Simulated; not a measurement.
## LaP (model cell, started as CsCl type): relaxing the cell for a phonon run

Aim: bring LaP (model cell, started as CsCl type) to small forces and stress, as phonons need.

Calculated with an electronic-structure code; DFT PBE, scalar-relativistic, plane waves, PAW.

The structure was built from a prototype and need not be the compound's stable phase.

### 1. Set-up

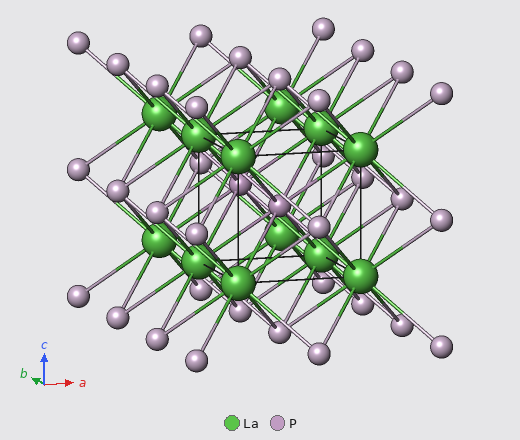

The cell as given, slightly off an axis (lanthanum green, phosphorus pink). 1×2×1 cells are drawn. Some periodic images of atoms are drawn too.

### 2. A coarse first look

A quick single point on a coarse mesh tells whether the cell has a gap and how far it is from rest, which sets the k mesh and smearing that follow.

Contents of input.yaml:

```yaml
crystal:
  lattice:
    - [3.57865, 0.0, 0.0]
    - [0.0, 3.57865, 0.0]
    - [0.0, 0.0, 3.57865]
  atoms:
    - { symbol: La, position: [0.0, 0.0, 0.0] }
    - { symbol: P, position: [0.5, 0.5, 0.5] }
kpoints:
  mp_grid: { grid: [6, 6, 6] }
hamiltonian:
  xc: pbe
scf:
  occupations: { method: gaussian, width: 0.1 }
output:
  forces: true
  stress: true
  eigenvalues: true
```

Run with:

```sh
dft run input.yaml --threads 4 --pin off --max-ram 7168MiB --backend cpu --events-out ev --progress --plain --runs-dir out
```

Numbers of over 12 decimals in the logs are rounded to 6 here.

The program printed:

```text
Engine: dft, aarch64-unknown-linux-gnu
Pseudopotentials: kind: paw
Pseudopotential: La, paw, valence charge 11, recommended cutoff 420 eV (normal), La.paw
Pseudopotential: P, paw, valence charge 5, recommended cutoff 420 eV (normal), P.paw
Functional definition: PBE
  parameter kappa = 0.804
  parameter beta = 0.066725
  exchange = pbe_x(kappa = kappa, mu = beta*pi^2/3)
[...]
--- Band table (eV; the first three rows and the last of 20) ---
  k-point 0: bands = [... 4 lower, 1.7980, 11.1503, 11.1503, 12.2775, 12.2775, 12.2775, 14.4746, 14.4746]
  k-point 1: bands = [... 4 lower, 2.2303, 10.4082, 11.3580, 11.9776, 11.9776, 12.7105, 14.3703, 14.4643]
  k-point 2: bands = [... 4 lower, 3.1155, 8.7188, 11.3835, 11.3835, 11.8993, 13.9918, 14.0353, 14.4590]
  k-point 19: bands = [... 4 lower, 3.9543, 7.8882, 7.8882, 7.8882, 14.5198, 14.5198, 14.5198, 14.8575]
[key lines of the parts left out:]
SCF converged after 6 iterations
Free energy (F): -7008.168593 eV
Fermi energy:    11.985636 eV
P = ⅓ Tr σ = 4.1968 GPa (41.968 kbar)
```

Run time: 0.32 s. Hardware: 4 threads of Arm Neoverse V2, shared host; peak memory 0.3 GiB.

Numbers from this step:

```yaml
pressure: 4.197 GPa
volume_per_atom: 22.92 Å³
gap_on_the_k_mesh: 0 eV
```

The coarse mesh shows no gap and a pressure of 4.2 GPa.

### 3. Bringing the structure to rest

The cell and atoms are relaxed, since residual forces and stress would shift the frequencies.

input.yaml, the sections that differ from step 2:

```yaml
kpoints:
  mp_grid: { grid: [10, 10, 10] }
output:
  forces: true
  stress: true
  eigenvalues: true
  write_density: true
  write_potential: true
  elf: true
  volumetric_format: npy
relax:
  adjacent_minimum: "off"
  f_tol: 0.005
  max_steps: 80
  cell: { stress_tol: 0.05 }
# crystal, hamiltonian, scf: as in step 2
```

The program printed:

```text
[...]
Crystal: 2 atoms, lattice volume = 45.831 Å³
Basis set: ecut = 420 eV, 895 PW (Γ), exchange–correlation on 48×48×48 points (8 copies of the dense FFT grid, shifted against one another)
Bands: 12, of which v1, the nominal top of the filled ones, is band 8 counted from 1 (7 counted from 0)
Symmetry: 48 space group operations
[...]
k-points: 56 of 1000
[...]
SCF iter   1: F=—  HF=-7008.182181 eV  |F-HF|=—  |Δ(HF+E_count)|=         —  Δρ=6.16e-3  dr2=3.15e-2  ethr=1.77e-3  ⟨swp⟩=4.6  Hψ=3536  notcnv=0
[...]
SCF iter   6: F=-7008.176562 eV  HF=-7008.176562 eV  |F-HF|=2.50e-9  |Δ(HF+E_count)|=   3.54e-7  Δρ=3.21e-6  dr2=2.19e-9  ethr=6.25e-10  ⟨swp⟩=10.5  Hψ=5357  notcnv=0
SCF 1 converged in 6 iterations: F = -7008.176562 eV  dr2 = 2.19e-9
[...]
relax step   1: F+E_penalty+E_count = -7008.17656231 eV  Δ(F+E_penalty+E_count) = +0.000e0 eV  max|allowed force component| = 3.040e-30 eV/Å  Δτ_max = 0.0000 Å  P = +4.255 GPa  Ω = 45.831 Å³  (6 SCF iters, dr2 threshold 1.00e-7 eV, accepted)
Crystal: 2 atoms, lattice volume = 50.340 Å³
Basis set: ecut = 420 eV, 1021 PW (Γ), exchange–correlation on 48×48×48 points (8 copies of the dense FFT grid, shifted against one another)
[...]
iter 1 solved again at ethr=7.52e-6 eV; its pass at ethr=3.10e-3 eV (dr2=1.20e-3 eV) is discarded
[...]
SCF iter   6: F=-7008.188126 eV  HF=-7008.188126 eV  |F-HF|=7.68e-10  |Δ(HF+E_count)|=   1.35e-7  Δρ=2.04e-6  dr2=2.76e-9  ethr=1.25e-9  ⟨swp⟩=11.5  Hψ=5766  notcnv=0
SCF 2 converged in 6 iterations: F = -7008.188126 eV  dr2 = 2.76e-9
[...]
relax step   2: F+E_penalty+E_count = -7008.18812594 eV  Δ(F+E_penalty+E_count) = -1.156e-2 eV  max|allowed force component| = 6.492e-31 eV/Å  Δτ_max = 0.0000 Å  P = -2.874 GPa  Ω = 50.340 Å³  energy of the carried Pulay correction = -2.862e-4 eV  (6 SCF iters, dr2 threshold 2.00e-7 eV, accepted)
Crystal: 2 atoms, lattice volume = 48.420 Å³
Basis set: ecut = 420 eV, 949 PW (Γ), exchange–correlation on 48×48×48 points (8 copies of the dense FFT grid, shifted against one another)
[...]
SCF iter   6: F=-7008.207347 eV  HF=-7008.207347 eV  |F-HF|=4.18e-9  |Δ(HF+E_count)|=   4.44e-8  Δρ=2.72e-6  dr2=7.02e-9  ethr=1.25e-9  ⟨swp⟩=11.1  Hψ=5342  notcnv=0
SCF 3 converged in 6 iterations: F = -7008.207347 eV  dr2 = 7.02e-9
relax step   3: F+E_penalty+E_count = -7008.20734658 eV  Δ(F+E_penalty+E_count) = -1.922e-2 eV  max|allowed force component| = 2.958e-30 eV/Å  Δτ_max = 0.0000 Å  P = -0.228 GPa  Ω = 48.420 Å³  energy of the carried Pulay correction = -1.676e-4 eV  (6 SCF iters, dr2 threshold 2.00e-7 eV, accepted)
[...]
relax step   4: F+E_penalty+E_count = -7008.20746189 eV  Δ(F+E_penalty+E_count) = -1.153e-4 eV  max|allowed force component| = 3.862e-31 eV/Å  Δτ_max = 0.0000 Å  P = -0.007 GPa  Ω = 48.275 Å³  energy of the carried Pulay correction = -1.585e-4 eV  (3 SCF iters, dr2 threshold 1.30e-7 eV, accepted)
Basis set: ecut = 420 eV, 949 PW (Γ), exchange–correlation on 50×50×50 points (8 copies of the dense FFT grid, shifted against one another)
[...]
SCF iter   5: F=-7008.207679 eV  HF=-7008.207679 eV  |F-HF|=5.46e-12  |Δ(HF+E_count)|=  4.18e-11  Δρ=1.41e-7  dr2=4.80e-12  ethr=1.00e-12  ⟨swp⟩=7.6  Hψ=3815  notcnv=0
SCF 5 converged in 5 iterations: F = -7008.207679 eV  dr2 = 4.80e-12
relax step   5: F+E_penalty+E_count = -7008.20767869 eV  Δ(F+E_penalty+E_count) = -2.168e-4 eV  max|allowed force component| = 1.413e-30 eV/Å  Δτ_max = 0.0000 Å  P = +0.002 GPa  Ω = 48.275 Å³  stress off target by 2.28e-3 GPa  SCF on the basis re-selected at this cell (its energy is not comparable with the rows above)  (5 SCF iters)
basis re-selected at this cell: Δ(F+E_penalty+E_count) = -2.168e-4 eV, ΔP = +0.009 GPa vs the last step (what re-selecting the basis moved, of the pressure what is left beyond the Pulay correction that the steps carried, after the strain that the cell walked since its last selection, with what the two solves' SCF thresholds leave and, on support functions, any second-order correction that the steps lacked; it is no measure of the basis error at this ecutwfc). The dense FFT grid was sized anew with the basis: this SCF ran on 25×25×25 points, the steps before it on 24×24×24, so part of this shift can come from that change (see relax.cell in the input reference). [rest of the remark cut]
SCF converged after 5 iterations
Free energy (F): -7008.207679 eV
[...]
Internal energy: -7008.204167 eV  (E = F + TS)
E sigma→0 (E₀):  -7008.205923 eV
Entropy (-TS):   -0.003511 eV (-1.756 meV/atom)
Fermi energy:    11.331106 eV
[...]
--- Stress (GPa, compression-positive) ---
        0.002282      -0.000000       0.000000
       -0.000000       0.002282       0.000000
        0.000000       0.000000       0.002282
  P = ⅓ Tr σ = 0.0023 GPa (0.023 kbar)
--- Band table (eV; the first three rows and the last of 56) ---
  k-point 0: bands = [... 4 lower, 1.2338, 10.5516, 10.5516, 11.4989, 11.4989, 11.4989, 13.5832, 13.5832]
  k-point 1: bands = [... 4 lower, 1.3788, 10.2669, 10.6230, 11.3970, 11.3970, 11.6140, 13.5522, 13.5806]
  k-point 2: bands = [... 4 lower, 1.7558, 9.3892, 10.8285, 11.1266, 11.1266, 12.2341, 13.4548, 13.5751]
  k-point 55: bands = [... 4 lower, 3.2595, 7.4034, 7.4034, 7.4034, 13.6091, 13.6091, 13.6091, 13.9217]
--- Relaxed structure (4 steps of the walk, 4 accepted, 1 SCFs on fresh bases) ---
  F+E_penalty+E_count = -7008.20767869 eV   max|allowed force component| = 1.413e-30 eV/Å   (the final SCF, on the basis selected at the relaxed cell)
  cell:  # Å, volume = 48.2750 Å³
    - [3.641168, 0, 0]
    - [0, 3.641168, 0]
    - [0, 0, 3.641168]
  atoms:
    - { symbol: La, position: [0, 0, 0] }
    - { symbol: P, position: [0.5, 0.5, 0.5] }
```

It took 3.2 s on 4 threads; peak memory 0.37 GiB; 11 s of CPU time.

Relaxation path:

| step | energy less that of the first step (eV) | largest force component (eV/Å) | pressure (GPa) | volume (Å³) |
| --- | --- | --- | --- | --- |
| 1 | 0.0000 | 0.0000 | 4.25 | 45.83 |
| 2 | -0.0116 | 0.0000 | -2.87 | 50.34 |
| 3 | -0.0308 | 0.0000 | -0.23 | 48.42 |
| 4 | -0.0309 | 0.0000 | -0.01 | 48.27 |
| 5* | -0.0311 | 0.0000 | 0.00 | 48.27 |

Relaxation steps marked * repeat the geometry before them on a plane-wave basis chosen anew for their cell, so energy and pressure can jump there.

Forces are held to the 48 operations that the run works with; a distortion that breaks them can't arise in this run.

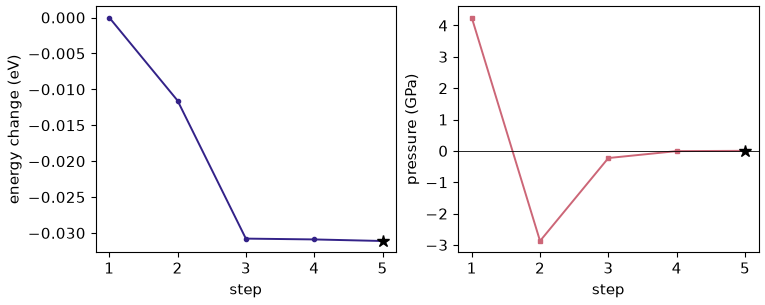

Energy and pressure along the relaxation. Stars mark steps on a basis chosen anew.

| conventional cell, symmetrised | before | after | change |
| --- | --- | --- | --- |
| a (Å) | 3.579 | 3.641 | +1.7 % |
| b (Å) | 3.579 | 3.641 | +1.7 % |
| c (Å) | 3.579 | 3.641 | +1.7 % |
| volume (Å³/atom) | 22.92 | 24.14 | +5.3 % |

Final coordinates:

```cif
data_structure
_symmetry_space_group_name_H-M 'P 1'
_symmetry_Int_Tables_number 1
_cell_length_a 3.6412
_cell_length_b 3.6412
_cell_length_c 3.6412
_cell_angle_alpha 90.000
_cell_angle_beta 90.000
_cell_angle_gamma 90.000
_cell_volume 48.27
loop_
_atom_site_label
_atom_site_type_symbol
_atom_site_fract_x
_atom_site_fract_y
_atom_site_fract_z
_atom_site_occupancy
La1 La 0.00000 0.00000 0.00000 1
P2 P 0.50000 0.50000 0.50000 1
```

This step gave:

| Property | Result |
| --- | --- |
| pressure | 0.002282 GPa |
| volume per atom | 24.14 Å³ |

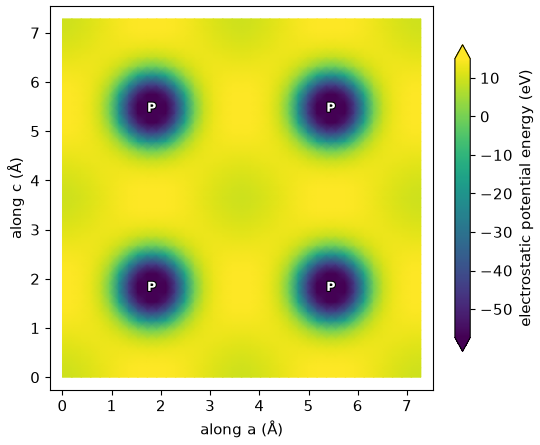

Electrostatic potential energy in the ac plane at fractional y = 0.500, with atoms of P within 0.2 Å of it. With pseudopotentials it is smooth inside the atoms' cores, unlike the true potential.

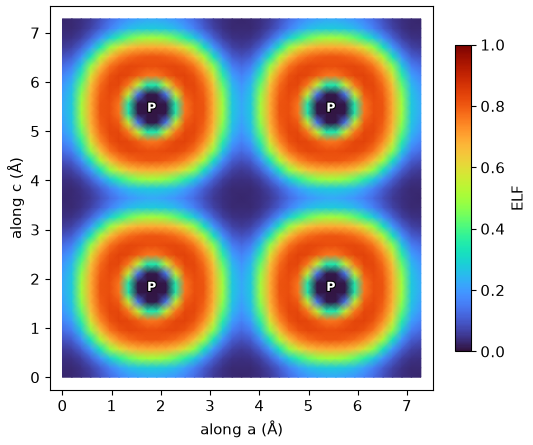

ELF in the ac plane at fractional y = 0.500, with atoms of P within 0.2 Å of it. It is the smooth field of the valence electrons, not physical close to the nuclei.

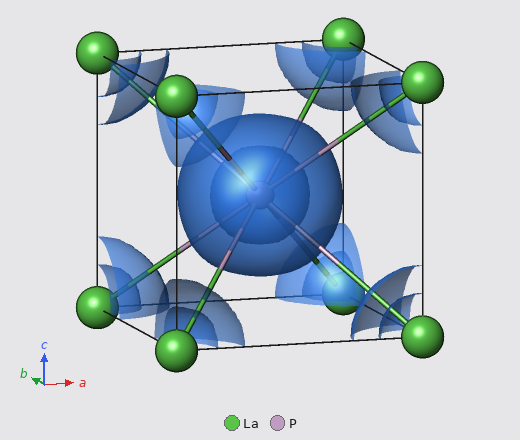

Surface of ELF = 0.77.

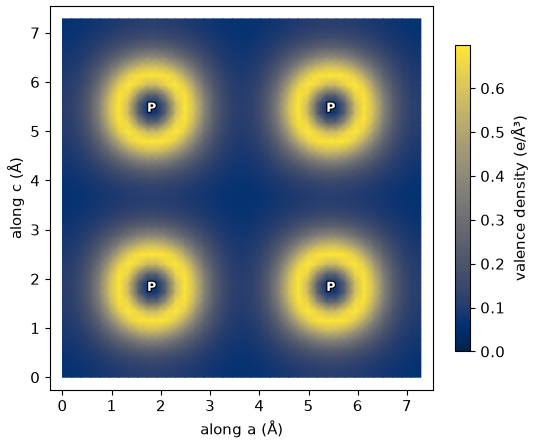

Valence density in the ac plane at fractional y = 0.500, with atoms of P within 0.2 Å of it. It is the smooth field of the valence electrons, not physical close to the nuclei.

In this step the volume went from 22.92 to 24.14 Å³/atom.

### 4. Tight relaxation

Phonons need a cell at rest on their own settings, so the relaxation is repeated with tight tolerances on forces and stress on the k mesh and occupations of the first response run.

Contents of input.yaml:

```yaml
crystal:
  lattice:
    - [3.6411681458, 0.0, 0.0]
    - [0.0, 3.6411681458, 0.0]
    - [0.0, 0.0, 3.6411681458]
  atoms:
    - { symbol: La, position: [0.0, 0.0, 0.0] }
    - { symbol: P, position: [0.5, 0.5, 0.5] }
kpoints:
  mp_grid: { grid: [12, 12, 12] }
hamiltonian:
  xc: pbe
scf:
  occupations: { method: methfessel_paxton, width: 0.15 }
output:
  forces: true
  stress: true
  eigenvalues: true
relax:
  adjacent_minimum: "off"
  f_tol: 0.001
  max_steps: 60
  cell: { stress_tol: 0.01 }
```

The program printed:

```text
[...]
Crystal: 2 atoms, lattice volume = 48.275 Å³
Basis set: ecut = 420 eV, 949 PW (Γ), exchange–correlation on 50×50×50 points (8 copies of the dense FFT grid, shifted against one another)
Bands: 12, of which v1, the nominal top of the filled ones, is band 8 counted from 1 (7 counted from 0)
Symmetry: 48 space group operations
[...]
k-points: 84 of 1728
[...]
k-point 83: bands = [... 4 lower, 3.2617, 7.4031, 7.4031, 7.4031, 13.6042, 13.6042, 13.6042, 13.9171]
--- Relaxed structure (3 steps of the walk, 3 accepted, 1 SCFs on fresh bases) ---
[...]
cell:  # Å, volume = 48.2872 Å³
    - [3.641475, 0, 0]
    - [0, 3.641475, 0]
    - [0, 0, 3.641475]
  atoms:
    - { symbol: La, position: [0, 0, 0] }
    - { symbol: P, position: [0.500000, 0.500000, 0.500000] }
[key lines of the parts left out:]
SCF converged after 6 iterations
Free energy (F): -7008.205574 eV
Fermi energy:    11.297767 eV
P = ⅓ Tr σ = 0.0000 GPa (0.000 kbar)
```

The job ended after 3.7 s (4 threads; peak memory 0.39 GiB; 14 s of CPU time).

Little changed from the start: no atom moved by 0.005 Å and no cell edge by 0.1 %.

This step gave:

| Item | Value |
| --- | --- |
| pressure | 4.65e-5 GPa |

The forces vanish by symmetry and the pressure is 0.000 GPa, within the tolerances set. The cell now holds 24.14 Å³/atom.

### 5. Summary of results

| Property | Result |
| --- | --- |
| space group after relaxation (within 0.01 Å) | Pm-3m |
| lattice constant a | 3.641 Å |
| lattice constant b | 3.641 Å |
| lattice constant c | 3.641 Å |
| volume per atom | 24.1 Å³ |

**Reading.** The forces vanish by symmetry and the pressure is 0.000 GPa, within the tolerances set. The cell now holds 24.14 Å³/atom. The relaxation keeps the symmetry of its start, so it says nothing on stability against lower symmetry. Spin-orbit coupling is left out, which can matter for the heavy elements here. The starting cell was built on a prototype and not taken from a measurement, so the phase need not exist.

[Logs are printed without paths, hosts, clocks, repeated set-up lines and the standing remarks that a program may print on its own settings, such as how far it seeks lower states.]

[Hosts, paths, dates, database ids (printed as entryN), source tags and the programs' standing remarks are cut or masked in the printed files.]
